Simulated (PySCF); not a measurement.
**Spin–spin coupling calculation, with input and output: C$_{4}$H$_{9}$FSi**

The run: spin–spin coupling calculation of C$_{4}$H$_{9}$FSi. Method and program: LC-wPBE/IGLO-II indirect spin-spin coupling, non-relativistic, IEF-PCM dimethylsulfoxide (PySCF 2.14.0).

The geometry comes from this level: GFN2-xTB. It belongs to a series of runs on one base structure; here: solvent dimethylsulfoxide; LC-wPBE/IGLO-II. Figures and captions count atoms from 1; the log counts them from 0 in places.

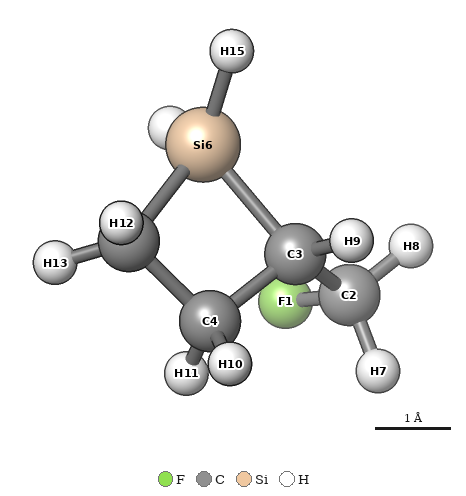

*The structure (ball-and-stick view, seen at a tilt; atoms are numbered from 1 in the order of the input).*

Bond lengths as drawn: C–C 1.51 to 1.54 Å, C–F 1.38 Å, C–H 1.09 to 1.10 Å, C–Si 1.91 to 1.93 Å and H–Si 1.46 Å.

### The input
```
{"job": {"kind": "j", "xc": "LC-wPBE", "basis": "IGLO-II", "solvent": "dimethylsulfoxide"}, "charge": 0, "multiplicity": 1}
F      1.827800     0.123186    -1.437575
C      1.834064     0.448864    -0.097377
C      0.441103     0.352309     0.484085
C     -0.163648    -1.068122     0.477557
C     -1.586727    -0.746594    -0.022168
Si    -1.046114     1.010333    -0.545954
H      2.532293    -0.248133     0.382654
H      2.227256     1.469035    -0.031266
H      0.484597     0.758294     1.496183
H     -0.135186    -1.565030     1.447423
H      0.362490    -1.694452    -0.241683
H     -2.312581    -0.762100     0.788853
H     -1.944502    -1.426359    -0.791328
H     -0.775869     1.201247    -1.965916
H     -1.749392     2.155512     0.034599
```

The first line tells a small driver script what to run in PySCF; the rest is the geometry in Å.

Command:
```bash
OMP_NUM_THREADS=1 python <driver script> task.json out
```

### The program's output
```
coarse grid: 12640 points
cycle   1  E = -546.8945352590  dE =  8.236e-01  |g| = 5.714e-01  |ddm| = 2.799e+00
cycle   2  E = -546.9133442705  dE = -1.881e-02  |g| = 5.654e-01  |ddm| = 5.944e-01
cycle   3  E = -546.9552678692  dE = -4.192e-02  |g| = 5.426e-02  |ddm| = 2.807e-01
cycle   4  E = -546.9558709714  dE = -6.031e-04  |g| = 2.252e-02  |ddm| = 5.577e-02
cycle   5  E = -546.9559733140  dE = -1.023e-04  |g| = 5.139e-03  |ddm| = 2.320e-02
cycle   6  E = -546.9559805623  dE = -7.248e-06  |g| = 1.286e-03  |ddm| = 6.905e-03
final grid: 116712 points
cycle   7  E = -546.9723840157  dE = -1.608e-04  |g| = 1.066e-02  |ddm| = 1.920e-02
cycle   8  E = -546.9723866252  dE = -2.609e-06  |g| = 9.274e-03  |ddm| = 8.752e-03
cycle   9  E = -546.9723976335  dE = -1.101e-05  |g| = 1.255e-03  |ddm| = 4.421e-03
cycle  10  E = -546.9723978060  dE = -1.725e-07  |g| = 3.055e-04  |ddm| = 8.286e-04
cycle  11  E = -546.9723978273  dE = -2.131e-08  |g| = 8.689e-05  |ddm| = 3.755e-04
cycle  12  E = -546.9723978299  dE = -2.596e-09  |g| = 2.396e-05  |ddm| = 1.334e-04
cycle  13  E = -546.9723978303  dE = -3.506e-10  |g| = 5.574e-06  |ddm| = 7.395e-05
```

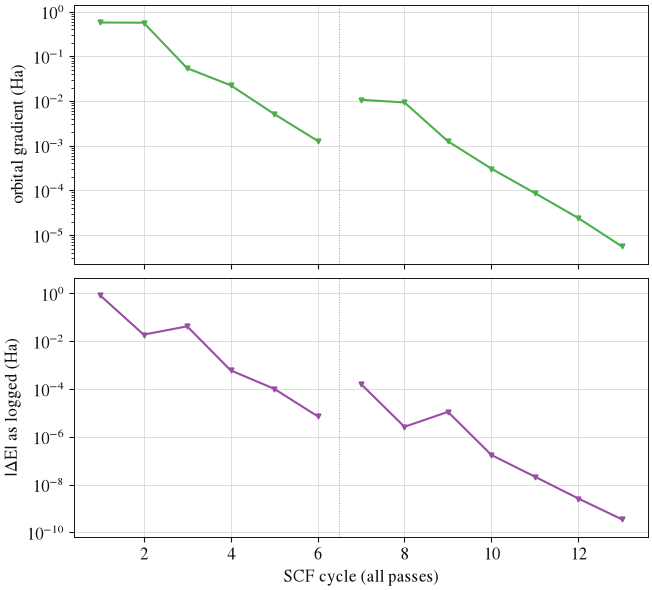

*Convergence of the self-consistent field: orbital gradient and size of the energy change against the SCF cycle. The dotted line marks the change from a coarse to the final integration grid.*

The first 6 cycles use a coarse grid, the final grid takes over at cycle 7, and the field converges after 13 cycles in all.

```
converged SCF energy = -546.9723978303

Indirect spin-spin couplings (Hz)
  i      j    bonds     total        FC       PSO       DSO        SD
  0 F    1 C    1   -206.604  -263.378    34.465     0.781    21.528
  0 F    2 C    2     27.309    25.512     0.493     0.072     1.233
  0 F    3 C    3     -0.306     0.079    -0.362     0.052    -0.074
  0 F    4 C    4      2.238     2.284     0.059    -0.083    -0.022
  0 F    5 Si   3    -18.728   -19.852     1.271    -0.049    -0.098
  0 F    6 H    2     50.285    45.114     9.551    -0.956    -3.422
  0 F    7 H    2     45.044    40.206     9.226    -0.976    -3.413
  0 F    8 H    3     45.565    46.794     0.838    -1.878    -0.189
  0 F    9 H    4     -0.668    -0.789     1.426    -1.107    -0.199
  0 F   10 H    4      0.671     0.449    -0.742     1.227    -0.264
  0 F   11 H    5      0.862     1.007     1.074    -1.178    -0.041
  0 F   12 H    5     -0.216     0.006     0.005    -0.232     0.005
  0 F   13 H    4      3.611     3.650    -1.196     1.043     0.113
  0 F   14 H    4      3.801     4.029     1.022    -1.150    -0.099
  1 C    2 C    1     31.330    32.204    -1.162     0.288         -
  1 C    3 C    2     -1.864    -1.813    -0.091     0.040         -
  1 C    4 C    3      4.744     4.771     0.022    -0.049         -
  1 C    5 Si   2      5.036     5.012    -0.069    -0.005     0.098
  1 C    6 H    1    129.738   129.296    -0.643     1.085         -
  1 C    7 H    1    128.068   127.609    -0.616     1.075         -
  1 C    8 H    2     -1.089    -1.101    -0.077     0.089         -
  1 C    9 H    3      1.045     1.103     0.084    -0.141         -
  1 C   10 H    3      7.044     7.066    -0.268     0.246         -
  1 C   11 H    4     -0.743    -0.702     0.276    -0.317         -
  1 C   12 H    4      0.970     1.012     0.209    -0.251         -
  1 C   13 H    3      1.483     1.490     0.011    -0.019         -
  1 C   14 H    3      0.587     0.655     0.167    -0.235         -
  2 C    3 C    1     22.361    21.519     0.573     0.268         -
  2 C    4 C    2     -1.646    -1.514    -0.194     0.062         -
  2 C    5 Si   1    -38.929   -36.649    -0.605    -0.120    -1.555
  2 C    6 H    2     -2.867    -2.770    -0.071    -0.025         -
  2 C    7 H    2     -1.191    -1.037    -0.151    -0.003         -
  2 C    8 H    1    112.162   110.410     0.589     1.163         -
  2 C    9 H    2     -3.356    -3.479     0.173    -0.050         -
  2 C   10 H    2     -4.476    -4.702     0.177     0.049         -
  2 C   11 H    3      0.744     0.807     0.076    -0.139         -
  2 C   12 H    3      8.007     8.123     0.225    -0.340         -
  2 C   13 H    2      0.356     0.325     0.210    -0.179         -
  2 C   14 H    2      2.201     2.195     0.178    -0.172         -
  3 C    4 C    1     22.715    21.728     0.760     0.226         -
  3 C    5 Si   2     11.595    11.150     0.344    -0.022     0.123
  3 C    6 H    3      5.343     5.282    -0.052     0.113         -
  3 C    7 H    3      8.379     8.418     0.356    -0.394         -
  3 C    8 H    2     -5.013    -5.152     0.172    -0.033         -
  3 C    9 H    1    118.108   116.748     0.425     0.935         -
  3 C   10 H    1    112.801   111.345     0.431     1.026         -
  3 C   11 H    2     -4.929    -5.112     0.279    -0.097         -
  3 C   12 H    2     -3.386    -3.542     0.281    -0.125         -
  3 C   13 H    3     -0.353    -0.248     0.143    -0.249         -
  3 C   14 H    3      3.473     3.618     0.253    -0.399         -
  4 C    5 Si   1    -40.466   -38.706    -0.296    -0.094    -1.370
  4 C    6 H    4     -0.418    -0.401     0.254    -0.270         -
  4 C    8 H    3      0.478     0.533     0.119    -0.174         -
  4 C    9 H    2     -3.473    -3.622     0.304    -0.156         -
  4 C   10 H    2     -4.553    -4.716     0.224    -0.061         -
  4 C   11 H    1    110.327   108.537     0.914     0.875         -
  4 C   12 H    1    111.839   110.117     0.860     0.862         -
  4 C   13 H    2      1.741     1.748     0.244    -0.252         -
  4 C   14 H    2      2.017     2.033     0.279    -0.294         -
  5 Si   6 H    3    -11.786   -11.681    -0.327     0.284    -0.062
  5 Si   7 H    3     -4.044    -4.019    -0.056     0.044    -0.012
  5 Si   8 H    2      7.555     7.909    -0.276     0.085    -0.163
  5 Si   9 H    3    -15.924   -16.252    -0.062     0.301     0.089
  5 Si  10 H    3     -1.374    -1.719     0.105     0.136     0.103
  5 Si  11 H    2      7.476     7.801    -0.270     0.123    -0.178
  5 Si  12 H    2      7.591     8.026    -0.297     0.152    -0.289
  5 Si  13 H    1   -184.883  -185.580     1.129    -0.286    -0.146
  5 Si  14 H    1   -176.803  -177.496     1.055    -0.250    -0.111
  6 H    7 H    2    -10.851   -10.758     1.961    -2.053         -
  6 H    8 H    3      1.484     1.513     0.308    -0.337         -
  6 H    9 H    4     -0.304    -0.293    -0.194     0.183         -
  6 H   10 H    4     -0.327    -0.383    -0.957     1.013         -
  6 H   13 H    4     -0.626    -0.460     1.251    -1.416         -
  7 H    8 H    3      2.634     2.627    -0.168     0.175         -
  7 H    9 H    4     -0.577    -0.460     1.352    -1.470         -
  7 H   10 H    4     -0.451    -0.301     1.528    -1.677         -
  7 H   12 H    5     -0.199    -0.041     1.250    -1.407         -
  8 H    9 H    3     10.332    10.280    -0.421     0.473         -
  8 H   10 H    3      8.853     8.963     2.114    -2.223         -
  8 H   12 H    4     -1.662    -1.456     1.789    -1.995         -
  8 H   13 H    3      3.408     3.815     1.697    -2.104         -
  8 H   14 H    3      2.338     2.370    -0.128     0.095         -
  9 H   10 H    2    -13.731   -13.785     1.987    -1.933         -
  9 H   11 H    3     10.985    10.965    -0.250     0.270         -
  9 H   12 H    3      2.248     2.400     1.488    -1.639         -
  9 H   14 H    4      2.481     2.725     1.057    -1.301         -
 10 H   11 H    3      8.893     9.014     2.144    -2.265         -
 10 H   12 H    3     10.669    10.621    -0.447     0.495         -
 10 H   14 H    4     -0.654    -0.247     1.612    -2.018         -
 11 H   12 H    2    -17.454   -17.586     2.270    -2.137         -
 11 H   13 H    3      4.229     4.640     1.720    -2.131         -
 11 H   14 H    3      2.356     2.440     0.078    -0.163         -
 12 H   13 H    3      2.702     2.782     0.102    -0.182         -
 12 H   14 H    3      1.626     1.980     1.482    -1.836         -
 13 H   14 H    2     11.820    12.453     1.512    -2.145         -
```

### Results in brief

- outcome: converged
- total energy: −546.972398 hartree
- HOMO: −10.38 eV
- LUMO: 2.82 eV
- dipole moment: 2.26 D
- hardware: 1 CPU thread, shared host
- wall time: 36 s
- peak memory: 0.94 GiB

### Remarks

Settings chosen away from the usual ones: solvent dimethylsulfoxide; LC-wPBE/IGLO-II.

Hardware: one thread of Intel Xeon Platinum 8488C. The machine was shared with other jobs.
